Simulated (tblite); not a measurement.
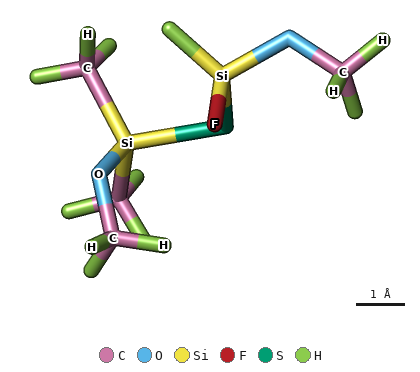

*The input geometry (stick view, seen at a tilt).*

Bond lengths as drawn: C–H 1.08 to 1.11 Å, C–O 1.42 to 1.43 Å, C–Si 1.86 Å, F–Si 1.59 Å, H–Si 1.49 Å, O–Si 1.65 to 1.67 Å and S–Si 2.13 to 2.14 Å.

## Geometry relaxation of C₄H₁₃FO₂SSi₂ (part 1 of 2)

C₄H₁₃FO₂SSi₂, computed with GFN2-xTB geometry optimisation, gas phase (tblite 0.8.0).

**Output**
```
step      E/eV     max force
  0    -950.88540    1.740
  1    -950.99967    0.772
  2    -951.03261    0.371
  3    -951.05008    0.387
  4    -951.06546    0.267
  5    -951.07768    0.293
  6    -951.09077    0.357
  7    -951.10179    0.279
  8    -951.10985    0.175
  9    -951.11691    0.206
 10    -951.12443    0.293
 11    -951.13343    0.295
 12    -951.14408    0.224
 13    -951.15544    0.241
 14    -951.16666    0.221
 15    -951.17822    0.295
 16    -951.18834    0.253
 17    -951.19523    0.190
 18    -951.20010    0.150
 19    -951.20407    0.185
 20    -951.20804    0.174
 21    -951.21184    0.114
 22    -951.21467    0.122
 23    -951.21687    0.155
 24    -951.21929    0.151
 25    -951.22168    0.107
 26    -951.22339    0.096
 27    -951.22438    0.070
 28    -951.22509    0.074
 29    -951.22590    0.077
 30    -951.22692    0.119
 31    -951.22805    0.118
 32    -951.22915    0.081
 33    -951.23026    0.081
 34    -951.23148    0.090
 35    -951.23289    0.135
 36    -951.23442    0.122
 37    -951.23584    0.078
 38    -951.23712    0.081
 39    -951.23851    0.101
 40    -951.24013    0.126
 41    -951.24172    0.107
 42    -951.24286    0.066
 43    -951.24357    0.045
 44    -951.24407    0.067
 45    -951.24454    0.058
 46    -951.24499    0.049
 47    -951.24546    0.056
 48    -951.24603    0.065
 49    -951.24691    0.082
 50    -951.24805    0.084
 51    -951.24954    0.090
 52    -951.25129    0.091
 53    -951.25295    0.086
 54    -951.25421    0.080
 55    -951.25504    0.051
 56    -951.25566    0.053
 57    -951.25625    0.063
 58    -951.25685    0.052
 59    -951.25731    0.047
 60    -951.25766    0.043
 61    -951.25802    0.060
 62    -951.25851    0.073
 63    -951.25915    0.059
 64    -951.25957    0.037
 65    -951.25957    0.037
 66    -951.25969    0.033
 67    -951.26005    0.025
 68    -951.26013    0.025
 69    -951.26029    0.022
 70    -951.26038    0.022
 71    -951.26051    0.027
 72    -951.26062    0.032
 73    -951.26077    0.029
 74    -951.26094    0.039
 75    -951.26117    0.046
 76    -951.26151    0.053
 77    -951.26199    0.062
 78    -951.26257    0.065
 79    -951.26308    0.053
 80    -951.26347    0.039
 81    -951.26380    0.053
 82    -951.26407    0.062
 83    -951.26431    0.052
 84    -951.26452    0.035
 85    -951.26473    0.034
 86    -951.26495    0.049
 87    -951.26521    0.057
 88    -951.26549    0.046
 89    -951.26576    0.043
 90    -951.26597    0.037
 91    -951.26611    0.034
 92    -951.26623    0.031
 93    -951.26635    0.036
 94    -951.26647    0.042
 95    -951.26659    0.032
 96    -951.26669    0.020
 97    -951.26679    0.023
 98    -951.26690    0.025
 99    -951.26704    0.031
100    -951.26717    0.029
101    -951.26728    0.022
102    -951.26739    0.027
103    -951.26752    0.031
104    -951.26767    0.027
105    -951.26783    0.032
106    -951.26798    0.026
107    -951.26811    0.034
108    -951.26821    0.028
109    -951.26828    0.019
110    -951.26833    0.013
111    -951.26837    0.013
112    -951.26840    0.016
113    -951.26845    0.013
114    -951.26849    0.019
115    -951.26854    0.019
116    -951.26859    0.018
117    -951.26864    0.016
118    -951.26870    0.017
119    -951.26876    0.022
120    -951.26884    0.026
121    -951.26895    0.026
122    -951.26907    0.024
123    -951.26919    0.023
124    -951.26931    0.032
125    -951.26943    0.040
126    -951.26956    0.037
127    -951.26967    0.024
128    -951.26974    0.015
129    -951.26979    0.017
130    -951.26986    0.022
131    -951.26994    0.022
132    -951.27003    0.020
133    -951.27010    0.020
134    -951.27014    0.028
135    -951.27021    0.023
136    -951.27025    0.013
137    -951.27029    0.015
138    -951.27033    0.018
139    -951.27039    0.021
140    -951.27046    0.020
141    -951.27056    0.020
142    -951.27064    0.022
143    -951.27074    0.029
144    -951.27087    0.034
145    -951.27087    0.063
146    -951.27116    0.031
147    -951.27131    0.026
148    -951.27174    0.039
149    -951.27198    0.049
150    -951.27256    0.077
151    -951.27351    0.062
152    -951.27401    0.177
153    -951.27496    0.078
154    -951.27591    0.078
155    -951.27696    0.125
156    -951.27858    0.145
157    -951.28076    0.115
158    -951.28306    0.153
159    -951.28451    0.261
160    -951.28775    0.112
161    -951.29031    0.074
162    -951.29411    0.065
163    -951.29714    0.100
164    -951.29933    0.161
165    -951.30071    0.116
166    -951.30131    0.206
167    -951.30374    0.104
168    -951.30554    0.091
169    -951.30718    0.087
170    -951.30834    0.086
171    -951.30988    0.086
172    -951.31143    0.078
173    -951.31278    0.081
174    -951.31385    0.070
175    -951.31492    0.066
176    -951.31581    0.052
177    -951.31639    0.053
178    -951.31676    0.034
179    -951.31708    0.042
180    -951.31738    0.036
181    -951.31764    0.030
182    -951.31781    0.027
183    -951.31800    0.023
184    -951.31815    0.024
185    -951.31823    0.018
186    -951.31829    0.015
187    -951.31833    0.015
188    -951.31837    0.014
189    -951.31840    0.013
190    -951.31843    0.011
191    -951.31846    0.010
192    -951.31849    0.012
193    -951.31853    0.014
194    -951.31857    0.013
195    -951.31860    0.014
196    -951.31863    0.013
197    -951.31868    0.016
198    -951.31874    0.021
199    -951.31882    0.020
200    -951.31891    0.027
201    -951.31902    0.028
202    -951.31911    0.023
203    -951.31918    0.016
204    -951.31923    0.016
205    -951.31928    0.020
206    -951.31934    0.018
207    -951.31939    0.014
208    -951.31943    0.015
209    -951.31946    0.014
210    -951.31949    0.012
211    -951.31953    0.013
212    -951.31956    0.013
213    -951.31960    0.014
214    -951.31965    0.015
215    -951.31969    0.017
216    -951.31974    0.018
217    -951.31978    0.015
218    -951.31983    0.014
219    -951.31987    0.013
220    -951.31991    0.019
221    -951.31996    0.019
222    -951.31999    0.013
223    -951.32002    0.008
224    -951.32003    0.007
225    -951.32004    0.006
226    -951.32005    0.006
227    -951.32006    0.004
228    -951.32006    0.005
229    -951.32007    0.006
230    -951.32007    0.005
231    -951.32008    0.005
232    -951.32008    0.005
233    -951.32008    0.005
234    -951.32009    0.006
235    -951.32009    0.005
236    -951.32009    0.004
```

**Trajectory as extended XYZ (Å, eV, eV/Å), 12 frames, from step=0 to step=236**
```
23
Properties=species:S:1:pos:R:3:forces:R:3 step=0 energy=-950.88540
C     4.1543   -0.6670    0.1915   -0.1620   0.1430  -0.0310
O     3.3945    0.3472   -0.4803   -0.6710  -0.3570   1.1470
Si    1.8581    0.6399    0.0510    0.4610   0.5280  -1.5930
F     1.8263    0.5092    1.6341   -0.0080   0.0240   0.5680
S     0.5857   -0.8479   -0.7896    0.4790  -0.2150   0.0770
Si   -1.2921    0.1426   -0.4878    0.0240   0.3150   1.1030
C    -2.6147   -1.0979   -0.9219   -0.7290  -0.6130   0.1740
C    -1.4196    1.5834   -1.6618   -0.3100   0.8210  -0.2490
O    -1.3814    0.6283    1.1059   -0.1430  -0.6370  -0.6330
C    -1.6063   -0.3296    2.1331    0.4240   0.5700   0.3490
H     5.1264   -0.7271   -0.2856    0.0980   0.1200  -0.1310
H     3.6651   -1.6497    0.1024    0.0590   0.3670   0.0670
H     4.2959   -0.4139    1.2585   -0.1590  -0.0930  -0.4660
H     1.4560    2.0073   -0.3705    0.4740  -0.7780   0.3590
H    -2.5512   -1.3857   -1.9683   -0.0880  -0.0670   0.1450
H    -3.6122   -0.6747   -0.7373    0.3340  -0.1850  -0.1330
H    -2.5251   -2.0019   -0.3050   -0.0710   0.2090  -0.3210
H    -2.4274    2.0145   -1.6138    0.3760  -0.0280  -0.0400
H    -1.2576    1.2604   -2.6925    0.0440   0.0430   0.2960
H    -0.7011    2.3705   -1.4289   -0.1860  -0.0970  -0.1270
H    -1.5660    0.1966    3.0960    0.0750   0.0260  -0.2480
H    -0.8262   -1.0982    2.1331   -0.1490   0.0690  -0.1130
H    -2.5862   -0.7794    2.0480   -0.1710  -0.1630  -0.1980
23
Properties=species:S:1:pos:R:3:forces:R:3 step=21 energy=-951.21184
C     4.2412   -0.6928    0.1952    0.0290   0.0000  -0.0030
O     3.3920    0.3376   -0.2197   -0.0780  -0.0060   0.0530
Si    1.8385    0.6146    0.0593   -0.1020  -0.0180  -0.0370
F     1.5400    0.6042    1.6492    0.0490   0.0500  -0.0830
S     0.5813   -0.8780   -0.7874   -0.0530   0.0720   0.0110
Si   -1.3871    0.0765   -0.5479    0.0850  -0.0220  -0.0570
C    -2.7011   -1.2282   -0.9836    0.0300  -0.0070  -0.0120
C    -1.4447    1.6461   -1.5995    0.0070   0.0220   0.0010
O    -1.5253    0.5812    0.9908   -0.0060  -0.0020  -0.0310
C    -1.5875   -0.2345    2.1336   -0.0010   0.0010   0.0170
H     5.1580   -0.6100   -0.3840    0.1000  -0.0090  -0.0190
H     3.7960   -1.6731    0.0285   -0.0610  -0.0190  -0.0270
H     4.4632   -0.5745    1.2562    0.0400  -0.0430   0.0540
H     1.7425    1.9660   -0.4344   -0.0810  -0.0680   0.0430
H    -2.6693   -1.5384   -2.0214    0.0640   0.0210  -0.0270
H    -3.6932   -0.8265   -0.7940    0.0230  -0.0090   0.0220
H    -2.5766   -2.1199   -0.3756   -0.0150  -0.0160  -0.0020
H    -2.4193    2.1178   -1.5559   -0.0140   0.0040   0.0250
H    -1.2349    1.4176   -2.6390   -0.0080  -0.0530   0.0170
H    -0.7055    2.3678   -1.2698   -0.0160   0.0340   0.0370
H    -1.4848    0.4048    3.0075   -0.0190   0.0580   0.0170
H    -0.7851   -0.9721    2.1368    0.0690   0.0040  -0.0430
H    -2.5430   -0.7592    2.1651   -0.0430   0.0070   0.0430
23
Properties=species:S:1:pos:R:3:forces:R:3 step=42 energy=-951.24286
C     4.2256   -0.7408    0.1815   -0.0010  -0.0260   0.0210
O     3.3617    0.3232   -0.0972    0.0130   0.0010  -0.0360
Si    1.7939    0.5795    0.0877    0.0120   0.0130  -0.0120
F     1.4452    0.6757    1.6603    0.0100   0.0140   0.0330
S     0.5649   -0.9327   -0.7409   -0.0530   0.0400  -0.0010
Si   -1.3849    0.0659   -0.5519    0.0180   0.0010   0.0110
C    -2.6348   -1.2716   -1.0636    0.0250   0.0220   0.0230
C    -1.4761    1.6662   -1.5590   -0.0150  -0.0140   0.0120
O    -1.5718    0.5876    0.9739   -0.0080   0.0070  -0.0270
C    -1.5482   -0.1471    2.1706   -0.0010   0.0060  -0.0170
H     5.1353   -0.5886   -0.4014   -0.0190  -0.0180   0.0090
H     3.7755   -1.6989   -0.0831   -0.0210   0.0220  -0.0420
H     4.4726   -0.7473    1.2450    0.0100  -0.0040   0.0200
H     1.6563    1.8918   -0.4826    0.0150   0.0380   0.0130
H    -2.5405   -1.5374   -2.1117   -0.0130   0.0030   0.0460
H    -3.6480   -0.9181   -0.8924    0.0140  -0.0230  -0.0360
H    -2.4932   -2.1775   -0.4794   -0.0130  -0.0070  -0.0410
H    -2.4729    2.0898   -1.5053   -0.0120  -0.0180  -0.0050
H    -1.2525    1.4773   -2.6033    0.0170  -0.0080   0.0170
H    -0.7832    2.4173   -1.1937    0.0110  -0.0370   0.0020
H    -1.4397    0.5592    2.9929    0.0180   0.0080  -0.0200
H    -0.7089   -0.8444    2.1775   -0.0180   0.0010   0.0220
H    -2.4811   -0.7020    2.2862    0.0120  -0.0210   0.0070
23
Properties=species:S:1:pos:R:3:forces:R:3 step=64 energy=-951.25957
C     4.1448   -0.7997    0.1405   -0.0180   0.0080  -0.0120
O     3.3748    0.3506   -0.0799   -0.0030  -0.0040   0.0240
Si    1.8166    0.6607    0.1267   -0.0020   0.0030   0.0100
F     1.4954    0.7677    1.7070   -0.0080   0.0030  -0.0030
S     0.5846   -0.8664   -0.6761    0.0330   0.0020   0.0100
Si   -1.4003    0.0478   -0.5234    0.0010   0.0130  -0.0260
C    -2.5720   -1.3204   -1.1335    0.0000   0.0130   0.0110
C    -1.5075    1.6390   -1.5397   -0.0030   0.0150  -0.0120
O    -1.6442    0.5740    0.9906   -0.0070  -0.0270  -0.0050
C    -1.5218   -0.0862    2.2239   -0.0030   0.0040  -0.0080
H     5.0922   -0.6675   -0.3827   -0.0030  -0.0040   0.0060
H     3.6344   -1.6846   -0.2422   -0.0030  -0.0060  -0.0080
H     4.3322   -0.9266    1.2092   -0.0030  -0.0010  -0.0150
H     1.6976    1.9855   -0.4200    0.0040  -0.0070  -0.0100
H    -2.4174   -1.5349   -2.1864    0.0240   0.0120   0.0260
H    -3.6061   -1.0119   -1.0109   -0.0040  -0.0140   0.0180
H    -2.4302   -2.2512   -0.5907   -0.0020   0.0150   0.0060
H    -2.5212    2.0232   -1.5354   -0.0040   0.0090   0.0010
H    -1.2275    1.4582   -2.5717    0.0080  -0.0180   0.0070
H    -0.8569    2.4132   -1.1462   -0.0070  -0.0040   0.0080
H    -1.4003    0.6741    2.9951    0.0000   0.0040  -0.0110
H    -0.6522   -0.7446    2.2295   -0.0030  -0.0070  -0.0080
H    -2.4196   -0.6732    2.4267    0.0030  -0.0070  -0.0110
23
Properties=species:S:1:pos:R:3:forces:R:3 step=85 energy=-951.26473
C     4.1174   -0.8162    0.1317   -0.0060   0.0010  -0.0020
O     3.3750    0.3655    0.0126    0.0030   0.0060  -0.0030
Si    1.8129    0.6903    0.1476    0.0080   0.0100   0.0060
F     1.4339    0.8446    1.7096    0.0030   0.0180  -0.0020
S     0.6045   -0.8496   -0.6604   -0.0290   0.0170  -0.0030
Si   -1.3849    0.0691   -0.5308    0.0260  -0.0050   0.0040
C    -2.5468   -1.3234   -1.0936   -0.0030  -0.0100   0.0080
C    -1.4942    1.6538   -1.5554   -0.0050   0.0130  -0.0050
O    -1.6507    0.5864    0.9831    0.0230  -0.0060   0.0040
C    -1.5263   -0.1068    2.1980    0.0060   0.0000   0.0090
H     5.0580   -0.6713   -0.4006   -0.0030  -0.0030   0.0010
H     3.5761   -1.6582   -0.3025   -0.0040  -0.0040   0.0020
H     4.3232   -1.0224    1.1843   -0.0030  -0.0110  -0.0070
H     1.7115    1.9937   -0.4518    0.0050   0.0120   0.0130
H    -2.4022   -1.5735   -2.1390   -0.0060   0.0130   0.0010
H    -3.5823   -1.0263   -0.9580   -0.0100  -0.0080  -0.0220
H    -2.3812   -2.2302   -0.5189   -0.0030  -0.0200   0.0030
H    -2.5124    2.0247   -1.5729   -0.0220  -0.0040  -0.0050
H    -1.1898    1.4725   -2.5800    0.0060  -0.0180  -0.0060
H    -0.8651    2.4397   -1.1519    0.0170  -0.0030   0.0190
H    -1.4036    0.6300    2.9907   -0.0020   0.0200  -0.0050
H    -0.6556   -0.7635    2.1821   -0.0040  -0.0130   0.0050
H    -2.4222   -0.7017    2.3860    0.0010  -0.0020  -0.0160
```

The GFN2-xTB geometry optimisation behind this (23 atoms in its input) took 2.5 s (wall time) on one thread of Arm Neoverse V2. The host was shared, so the time is rough.
